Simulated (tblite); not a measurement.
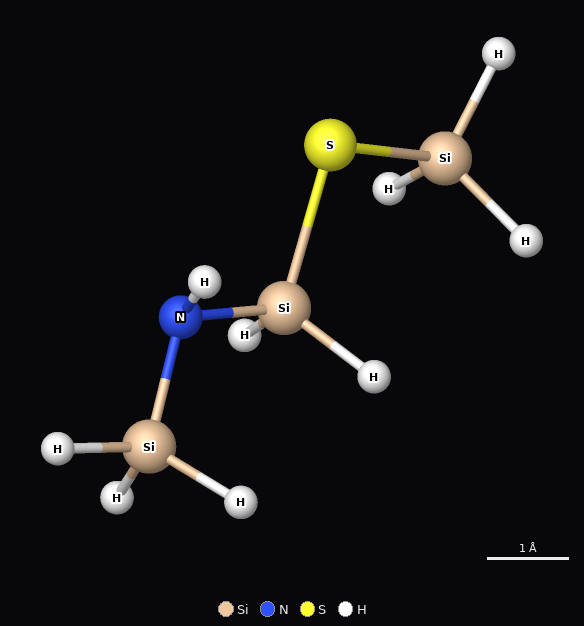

**Figure 1.** The structure as given in the input (ball-and-stick view, seen at a tilt). Bond lengths as drawn: H–N 1.02 Å, H–Si 1.47 to 1.49 Å, N–Si 1.68 to 1.70 Å and S–Si 2.11 to 2.13 Å.

Run report: Si₃NH₉S, geometry relaxation

System: Si₃NH₉S, SMILES [SiH3]N[SiH2]S[SiH3].
Method: GFN2-xTB geometry optimisation, gas phase (tblite 0.8.0).

It belongs to a series of runs on one base structure; here: H on Si replaced by SSiH3.

**Input**
```
{"job": {"kind": "relax", "xc": "GFN2-xTB", "basis": "xTB"}, "charge": 0, "multiplicity": 1}
Si    -2.765400     0.167300    -0.018900
N     -1.343500     0.954800     0.390100
Si    -0.005100     0.032900    -0.099900
S      1.632800     0.987000     0.833000
Si     3.083100    -0.252600    -0.114800
H     -3.891100     1.034600     0.424700
H     -2.850500    -1.110900     0.710100
H     -2.833800    -0.033800    -1.478100
H     -1.282000     1.078100     1.404900
H      0.107000     0.094000    -1.570800
H     -0.124200    -1.348000     0.410000
H      4.430200     0.130000     0.358700
H      2.827300    -1.671700     0.228200
H      3.014500    -0.062100    -1.593900
```

The first line tells a small driver script what to run in tblite; the rest is the geometry in Å.

Launch command:
```bash
OMP_NUM_THREADS=1 python <driver script> task.json out
```

**Output**
```
step      E/eV     max force
  0    -436.34722    2.894
  1    -436.47018    0.759
  2    -436.50651    0.653
  3    -436.54141    0.544
  4    -436.57401    0.540
  5    -436.60787    0.495
  6    -436.63842    0.434
  7    -436.66516    0.458
  8    -436.68431    0.309
  9    -436.69785    0.298
 10    -436.71101    0.312
 11    -436.72612    0.316
 12    -436.73870    0.308
 13    -436.74670    0.192
 14    -436.74969    0.363
 15    -436.75204    0.119
 16    -436.75435    0.151
 17    -436.75893    0.202
 18    -436.76201    0.170
 19    -436.76541    0.160
 20    -436.76796    0.121
 21    -436.76991    0.127
 22    -436.77165    0.119
 23    -436.77411    0.197
 24    -436.77746    0.190
 25    -436.78075    0.181
 26    -436.78282    0.143
 27    -436.78401    0.117
 28    -436.78543    0.143
 29    -436.78792    0.221
 30    -436.79222    0.263
 31    -436.79608    0.220
 32    -436.79890    0.145
 33    -436.80070    0.103
 34    -436.80236    0.098
 35    -436.80472    0.138
 36    -436.80746    0.175
 37    -436.80961    0.164
 38    -436.81113    0.103
 39    -436.81247    0.115
 40    -436.81422    0.122
 41    -436.81623    0.144
 42    -436.81768    0.123
 43    -436.81831    0.057
 44    -436.81852    0.031
 45    -436.81870    0.028
 46    -436.81893    0.049
 47    -436.81914    0.050
 48    -436.81930    0.032
 49    -436.81938    0.021
 50    -436.81943    0.018
 51    -436.81948    0.016
 52    -436.81953    0.018
 53    -436.81956    0.018
 54    -436.81959    0.015
 55    -436.81961    0.012
 56    -436.81962    0.008
```

**Trajectory as extended XYZ (Å, eV, eV/Å), 8 of the 57 frames kept, from step=0 to step=56**
```
14
Properties=species:S:1:pos:R:3:forces:R:3 step=0 energy=-436.34722
Si   -2.7654    0.1673   -0.0189   -2.8000  -0.5530  -0.4800
N    -1.3435    0.9548    0.3901    1.0080   0.6890   1.2520
Si   -0.0051    0.0329   -0.0999    0.6280  -0.5240  -0.6290
S     1.6328    0.9870    0.8330    0.4000   0.0270   0.0830
Si    3.0831   -0.2526   -0.1148    0.7590  -0.3570  -0.4360
H    -3.8911    1.0346    0.4247    0.4100  -0.2300  -0.1160
H    -2.8505   -1.1109    0.7101   -0.0840   0.0260  -0.2050
H    -2.8338   -0.0338   -1.4781    0.1370   0.0230   0.3680
H    -1.2820    1.0781    1.4049   -0.0990   0.4860  -0.4910
H     0.1070    0.0940   -1.5708   -0.0400  -0.0580   0.4110
H    -0.1242   -1.3480    0.4100    0.2610   0.1020  -0.2170
H     4.4302    0.1300    0.3587   -0.5190   0.0070  -0.0400
H     2.8273   -1.6717    0.2282   -0.0020   0.4370  -0.1050
H     3.0145   -0.0621   -1.5939   -0.0590  -0.0730   0.6050
14
Properties=species:S:1:pos:R:3:forces:R:3 step=8 energy=-436.68431
Si   -2.9184    0.1594    0.0076   -0.0420  -0.0010   0.0280
N    -1.3805    0.8153    0.4586    0.0550   0.1460  -0.0180
Si    0.0358    0.0265   -0.0808    0.0170  -0.2120  -0.0990
S     1.7465    0.9496    0.8140   -0.2690   0.1340   0.0730
Si    3.1801   -0.2914   -0.1434    0.0480   0.0040  -0.0440
H    -3.9582    1.1009    0.4555    0.2250  -0.1980  -0.0770
H    -2.9643   -1.1608    0.6435   -0.2970  -0.0190  -0.0080
H    -2.8267   -0.0323   -1.4419   -0.1250   0.0880   0.1020
H    -1.3138    1.2822    1.3459   -0.0290   0.1560   0.0100
H     0.1109    0.0867   -1.5412    0.0120   0.0970   0.1070
H     0.0154   -1.3806    0.3275    0.1320  -0.0430  -0.0060
H     4.4406    0.1822    0.4057   -0.0340  -0.0820  -0.0800
H     2.8264   -1.6620    0.2104    0.1580  -0.0120  -0.0390
H     3.0054   -0.0762   -1.5782    0.1500  -0.0580   0.0520
14
Properties=species:S:1:pos:R:3:forces:R:3 step=16 energy=-436.75435
Si   -2.9299    0.1390    0.0344   -0.0920   0.0350  -0.0240
N    -1.3848    0.7790    0.4889   -0.0010  -0.1390  -0.0590
Si    0.0306   -0.0086   -0.0659    0.0330  -0.0340  -0.0430
S     1.7287    0.9516    0.8101   -0.0700   0.0630   0.0650
Si    3.1867   -0.2784   -0.1344    0.0830  -0.0270  -0.0440
H    -3.9417    1.0959    0.4673    0.0400   0.0140   0.0520
H    -3.1296   -1.1883    0.6217   -0.0340   0.0200   0.0360
H    -2.8760   -0.0005   -1.4173   -0.0360   0.0050  -0.0260
H    -1.3257    1.3991    1.2780    0.0390   0.0000  -0.0060
H     0.1149    0.1228   -1.5180   -0.0170   0.0150   0.0110
H     0.1128   -1.4263    0.2983   -0.0640   0.0390   0.0160
H     4.4521    0.1795    0.4017    0.0270   0.0240   0.0170
H     2.8954   -1.6672    0.1931    0.0440  -0.0390   0.0370
H     3.0660   -0.0982   -1.5746    0.0470   0.0240  -0.0320
14
Properties=species:S:1:pos:R:3:forces:R:3 step=24 energy=-436.77746
Si   -2.9779    0.1402    0.0395   -0.0170   0.0300   0.0380
N    -1.3993    0.6660    0.5102    0.0700   0.1590   0.0780
Si    0.0378   -0.0407   -0.0864   -0.0100  -0.0810  -0.0380
S     1.7265    0.9305    0.8033   -0.0170   0.0150   0.0050
Si    3.2287   -0.2684   -0.1283    0.0790  -0.0070  -0.0160
H    -3.9133    1.1385    0.5305   -0.0490   0.1110   0.0280
H    -3.2510   -1.1641    0.6271   -0.0300  -0.1510   0.0580
H    -2.9591    0.0211   -1.4111   -0.0510   0.0020  -0.1180
H    -1.3191    1.4145    1.1778    0.0040  -0.0420  -0.0120
H     0.1187    0.1474   -1.5328    0.0290  -0.0560  -0.0110
H     0.1048   -1.4498    0.2947   -0.0070  -0.0280  -0.0630
H     4.4821    0.2149    0.4219   -0.0300   0.0290   0.0090
H     2.9796   -1.6656    0.2112    0.0170   0.0210  -0.0070
H     3.1408   -0.0850   -1.5745    0.0120  -0.0020   0.0500
14
Properties=species:S:1:pos:R:3:forces:R:3 step=32 energy=-436.79890
Si   -3.0259    0.1541    0.0694    0.0210   0.0940  -0.0160
N    -1.4101    0.6207    0.4938    0.0780  -0.0630  -0.1050
Si    0.0116   -0.1008   -0.1288    0.0660  -0.0820  -0.0510
S     1.6930    0.8834    0.7730    0.0430  -0.0320   0.0350
Si    3.2917   -0.2430   -0.1022   -0.0700   0.0520   0.0220
H    -3.8612    1.2311    0.5884   -0.0610  -0.0160   0.0400
H    -3.3349   -1.1534    0.6516    0.0030   0.0250   0.0170
H    -3.1129    0.0584   -1.3896    0.0210  -0.0060   0.0330
H    -1.2809    1.3911    1.1246   -0.0440   0.0660   0.0540
H     0.1540    0.0807   -1.5705   -0.0540  -0.0090  -0.0400
H     0.0472   -1.5179    0.2192    0.0240  -0.0320  -0.0020
H     4.5088    0.3047    0.4707   -0.0620   0.0190   0.0280
H     3.0872   -1.6466    0.2301    0.0230  -0.0210   0.0180
H     3.2317   -0.0629   -1.5466    0.0130   0.0040  -0.0340
14
Properties=species:S:1:pos:R:3:forces:R:3 step=40 energy=-436.81422
Si   -3.0354    0.1945    0.0852   -0.0200   0.0460  -0.0350
N    -1.3903    0.6290    0.4211   -0.0220  -0.0700  -0.0630
Si    0.0098   -0.1600   -0.1744   -0.0590  -0.0420  -0.0490
S     1.6550    0.8360    0.7815    0.0420  -0.0920  -0.0690
Si    3.3006   -0.2220   -0.0883   -0.0240   0.0610   0.0620
H    -3.8524    1.2712    0.6440    0.0330  -0.0400   0.0030
H    -3.3425   -1.1035    0.6893   -0.0130  -0.0020   0.0250
H    -3.1871    0.0852   -1.3670    0.0300   0.0130   0.0310
H    -1.2399    1.3440    1.1108    0.0270   0.0590   0.0440
H     0.1413    0.0065   -1.6210   -0.0030   0.0110   0.0230
H     0.0167   -1.5851    0.1630    0.0470   0.0640   0.0200
H     4.4691    0.3803    0.5238    0.0090   0.0350   0.0300
H     3.1666   -1.6312    0.2491   -0.0120  -0.0550   0.0030
H     3.2877   -0.0454   -1.5339   -0.0350   0.0120  -0.0250
14
Properties=species:S:1:pos:R:3:forces:R:3 step=48 energy=-436.81930
Si   -3.0514    0.2112    0.0943   -0.0070  -0.0050   0.0050
N    -1.3908    0.6118    0.3917   -0.0010   0.0140   0.0190
Si   -0.0054   -0.1960   -0.2114   -0.0070  -0.0010  -0.0020
S     1.6326    0.7897    0.7651    0.0260   0.0170   0.0060
Si    3.3209   -0.2139   -0.0728   -0.0130   0.0100   0.0100
H    -3.8326    1.2953    0.6838    0.0090   0.0040  -0.0060
H    -3.3764   -1.0762    0.7154   -0.0020   0.0030  -0.0120
H    -3.2265    0.1108   -1.3545    0.0070  -0.0020   0.0150
H    -1.2127    1.3255    1.0802   -0.0030  -0.0140  -0.0170
H     0.1337   -0.0199   -1.6537   -0.0090  -0.0080  -0.0120
H     0.0198   -1.6122    0.1459    0.0030  -0.0040  -0.0070
H     4.4530    0.4348    0.5625   -0.0020   0.0030   0.0100
H     3.2221   -1.6302    0.2555    0.0080  -0.0180  -0.0010
H     3.3130   -0.0315   -1.5189   -0.0090   0.0020  -0.0090
14
Properties=species:S:1:pos:R:3:forces:R:3 step=56 energy=-436.81962
Si   -3.0525    0.2113    0.0978   -0.0010  -0.0010  -0.0040
N    -1.3908    0.6074    0.3936    0.0020  -0.0010   0.0060
Si   -0.0052   -0.1967   -0.2140   -0.0040  -0.0050  -0.0020
S     1.6325    0.7916    0.7632    0.0030   0.0010  -0.0010
Si    3.3210   -0.2142   -0.0701   -0.0030   0.0050  -0.0010
H    -3.8284    1.3002    0.6848    0.0030   0.0010   0.0010
H    -3.3826   -1.0766    0.7139    0.0000   0.0020   0.0000
H    -3.2261    0.1127   -1.3504    0.0000  -0.0030  -0.0050
H    -1.2111    1.3265    1.0750    0.0030   0.0040   0.0060
H     0.1282   -0.0245   -1.6577   -0.0020   0.0000  -0.0010
H     0.0242   -1.6133    0.1415    0.0020  -0.0030  -0.0010
H     4.4491    0.4385    0.5685    0.0010  -0.0010   0.0040
H     3.2309   -1.6329    0.2534   -0.0010  -0.0010   0.0040
H     3.3101   -0.0307   -1.5163   -0.0020   0.0020  -0.0050
```

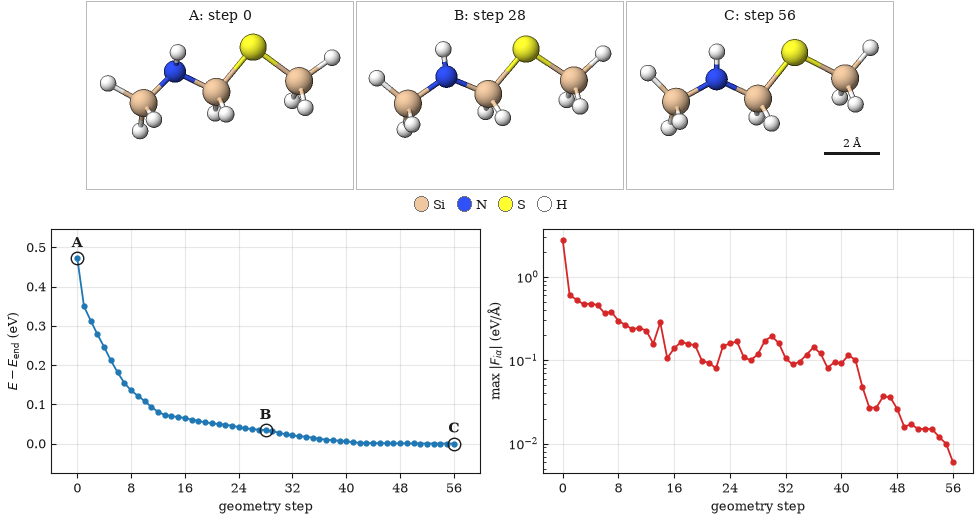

**Figure 2.** Frames of the relaxation (ball-and-stick view, seen at a tilt) above the curves, on which the letters mark them (steps are counted from 0).

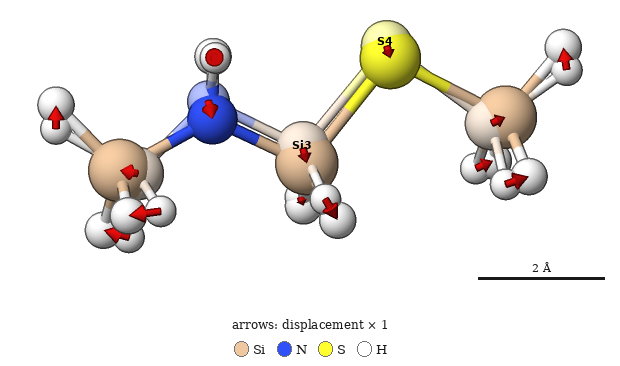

**Figure 3.** Start (faint) and end (solid) with the displacements as red arrows, at true length (ball-and-stick view, seen at a tilt). The two geometries are laid on each other by the best rigid fit. The atom that moves furthest after the best rigid fit is H7 (0.53 Å). By element the largest moves are H 0.53 Å, N 0.35 Å, Si 0.31 Å, S 0.21 Å. Among the contacts that change: Si1–N2 1.676 → 1.734 Å, Si3–S4 2.113 → 2.148 Å, Si1–H6 1.489 → 1.460 Å, Si5–H12 1.478 → 1.451 Å. Among the angles that change: Si1–N2–Si3 110.1° → 127.4°, Si3–S4–Si5 93.9° → 102.0°, Si3–N2–H9 107.7° → 115.5°. After 56 geometry steps the energy has fallen by 0.472 eV. Largest force component: 2.8 eV/Å at the start, 0.006 eV/Å at the end. (Atoms are counted from 1 in the order of the input.)

**Results in brief**

| quantity | value |
| --- | --- |
| outcome | converged |
| total energy | −436.8196 eV |
| hardware | 1 CPU thread, shared host |
| peak memory | 0.18 GiB |

The GFN2-xTB geometry optimisation behind this (14 atoms in its input) took 0.44 s of wall time on one thread of Arm Neoverse V1. The machine was shared with other jobs.
